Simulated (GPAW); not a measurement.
# Work function of Cl/Au(111) at several levels, part 3 of 3

Aim: the work function of both faces of Cl/Au(111), and its spread over functionals and bases.

GPAW 26.7.0; GPAW, PAW setups; slab in vacuum, relaxation (the session's first sound run).

So far, upper work function (eV): step 2 (relaxing the atoms, PBE, GPAW) 6.59; step 6 (OptPBE vdW: xc = "optPBE-vdW", GPAW, PAW setups, GPAW) 6.82; step 7 (self-consistent run: xc = "vdW-DF2", GPAW, PAW setups, GPAW) 7.01; step 8 (self-consistent run: xc = "LDA") 6.82; step 9 (real-space grid: mode = "fd", PBE, GPAW) 6.59.

**10. Atomic orbitals: mode = "lcao"**

Atom-centred orbitals end a few angstrom from the surface, which tests how much the density's tail matters.

run.py

```python
import json
import numpy as np
from ase import Atoms
from gpaw import GPAW

slab = Atoms(
    ['Au', 'Au', 'Au', 'Au', 'Cl'],
    positions=[
        [0.00000, 0.00000, 9.00000],
        [1.44250, 0.83283, 11.35559],
        [2.88500, 1.66565, 13.82573],
        [-0.00000, -0.00000, 16.27845],
        [1.44250, 0.83283, 18.75025]],
    cell=[[2.885, 0.0, 0.0], [1.4425, 2.49848, 0.0], [0.0, 0.0, 26.92972]],
    pbc=[True, True, False])

slab.calc = GPAW(mode='lcao', basis='dzp', h=0.18, xc='PBE', kpts={'size': (13, 13, 1), 'gamma': True},
                 occupations={'name': 'fermi-dirac', 'width': 0.1}, nbands='120%',
                 convergence={'density': 1e-05}, maxiter=200,
                 poissonsolver={'dipolelayer': 'xy'},
                 symmetry={'tolerance': 1e-3}, txt='slab.txt')
result = {}
energy = slab.get_potential_energy()
fermi = slab.calc.get_fermi_level()
v = slab.calc.get_electrostatic_potential().mean((0, 1)) - fermi
n = slab.calc.get_pseudo_density().mean((0, 1))
L = slab.cell[2, 2]
z = np.arange(len(v)) * L / len(v)
low, high = slab.positions[:, 2].min(), slab.positions[:, 2].max()
below, above = np.interp([low - 6.8, high + 6.8], z, v)
slopes = [np.interp(x, z, np.gradient(v, z)) for x in (low - 6.8, high + 6.8)]
eps = np.array([[slab.calc.get_eigenvalues(k, s) for k in range(len(slab.calc.get_ibz_k_points()))]
                for s in range(slab.calc.get_number_of_spins())]) - fermi
top, bottom = eps[eps < 0].max(), eps[eps > 0].min()
dipole = slab.get_dipole_moment()[2]
print(f'energy {energy:.4f} eV, Fermi level {fermi:.4f} eV, dipole {dipole:.5f} e A')
print(f'potential 6.8 A off the faces, from the Fermi level: lower {below:.4f} eV, upper {above:.4f} eV')
print(f'slope of the potential there: lower {slopes[0]:.5f}, upper {slopes[1]:.5f} eV/A')
print(f'nearest levels on the mesh: {top:.4f} and {bottom:.4f} eV')
print('magnetic moment', round(slab.get_magnetic_moment(), 3))
result.update(energy=energy, fermi=fermi, dipole=dipole, below=below, above=above, slopes=slopes, edges=[top, bottom],
              z=z.tolist(), v=v.tolist(), n=n.tolist(), positions=slab.positions.tolist(),
              forces=slab.get_forces(apply_constraint=False).tolist(), moments=slab.get_magnetic_moments().tolist())
json.dump(result, open('result.json', 'w'))
```

On the command line:

```console
$ OMP_NUM_THREADS=1 OPENBLAS_NUM_THREADS=1 python run.py
```

Output:

```text
energy -11.3789 eV, Fermi level -5.5885 eV, dipole -0.06914 e A
potential 6.8 A off the faces, from the Fermi level: lower 4.7186 eV, upper 6.4583 eV
slope of the potential there: lower 0.00000, upper 0.00000 eV/A
nearest levels on the mesh: -0.0167 and 0.0553 eV
magnetic moment 0.0
```

The job ended after 73 s (1 thread of Arm Neoverse V1, shared host; peak memory 0.24 GiB).

Numbers from this step:

| Property | Result |
| --- | --- |
| dipole along the normal | -0.06914 e·Å |
| levels nearest the Fermi level on the mesh | -0.01668, 0.05530 eV from the Fermi level |
| upper work function | 6.458 eV |
| lower work function | 4.719 eV |

The upper face's work function is 6.458 eV, against 6.589 eV in the first plane-wave PBE run at this geometry.

**11. All levels side by side**

Times are for 1 thread of Arm Neoverse V1, shared host. The series side by side:

| no. | run | upper work function (eV) | lower work function (eV) | time | memory (GiB) |
| --- | --- | --- | --- | --- | --- |
| 1 | pw | 6.589 | 5.176 | 96 s | 0.23 |
| 2 | RPBE | 6.499 | 4.995 | 92 s | 0.23 |
| 3 | revPBE | 6.496 | 5.017 | 93 s | 0.23 |
| 4 | optPBE vdW | 6.817 | 5.324 | 94 s | 0.36 |
| 5 | vdW DF2 | 7.010 | 5.467 | 3.3 min | 0.36 |
| 6 | LDA | 6.816 | 5.598 | 96 s | 0.23 |
| 7 | fd | 6.591 | 5.174 | 4.5 min | 0.61 |
| 8 | lcao | 6.458 | 4.719 | 73 s | 0.24 |

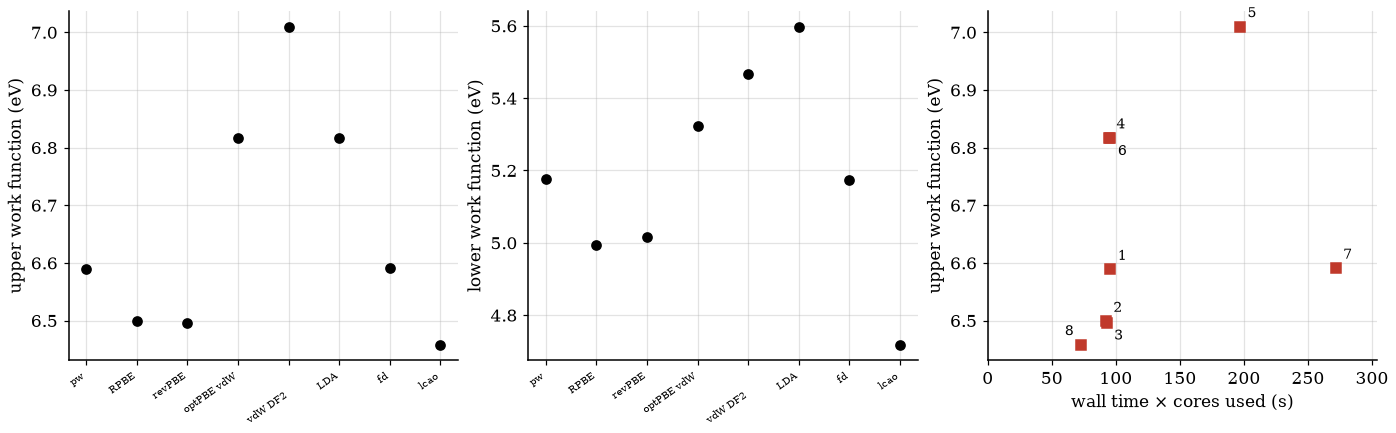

The series as plots; the last panel sets the first result against cost, with the runs numbered as in the table.

**12. Side by side**

Results and costs are gathered.

This step: comparison of work functions, dipole and cost (GPAW 26.7.0).

Ladder, by row:

| step | code | work function, upper (eV) | work function, lower (eV) | dipole (e Å) | wall time (s) | peak memory (GiB) | threads |
| --- | --- | --- | --- | --- | --- | --- | --- |
| pw | GPAW | 6.589 | 5.176 | -0.05646 | 95.55 | 0.23 | 1 |
| RPBE | GPAW | 6.499 | 4.995 | -0.0601 | 92.08 | 0.23 | 1 |
| revPBE | GPAW | 6.496 | 5.017 | -0.05907 | 92.75 | 0.23 | 1 |
| optPBE-vdW | GPAW | 6.817 | 5.324 | -0.05966 | 94.47 | 0.36 | 1 |
| vdW-DF2 | GPAW | 7.01 | 5.467 | -0.06165 | 196.8 | 0.36 | 1 |
| LDA | GPAW | 6.816 | 5.598 | -0.04869 | 95.65 | 0.23 | 1 |
| fd | GPAW | 6.591 | 5.174 | -0.05628 | 271.6 | 0.61 | 1 |
| lcao | GPAW | 6.458 | 4.719 | -0.06914 | 73.17 | 0.24 | 1 |

**13. Summary of results**

```yaml
work_function_upper_and_lower_face: 6.589 and 5.176 eV
dipole_along_the_normal: -0.0565 e Å
```

With plane waves and PBE the work function is 6.59 eV on the upper face and 5.18 eV on the lower. The two faces differ by 1.4 eV, the step that the slab's dipole makes (e p/(ε0 A) gives 1.4 eV), so the dipole layer is needed. Over the sound runs of the table the upper face's work function spans 6.458 (lcao) to 7.010 eV (vdW-DF2). Atomic orbitals miss the plane-wave value by -0.13 eV, since they describe the tail of the density in the vacuum poorly. The cell of 7.21 Å² holds one Cl, started on one chosen site; other sites and coverages weren't tried. The in-plane lattice was kept as typed, which isn't the functional's own and leaves some strain; spin-orbit coupling and temperature are left out.

[Logs are printed without paths, hosts, clocks, repeated set-up lines and the standing remarks that a program may print on its own settings, such as how far it seeks lower states.]

[Hosts, paths, dates, database ids (printed as entryN), source tags and the programs' standing remarks are cut or masked in the printed files.]
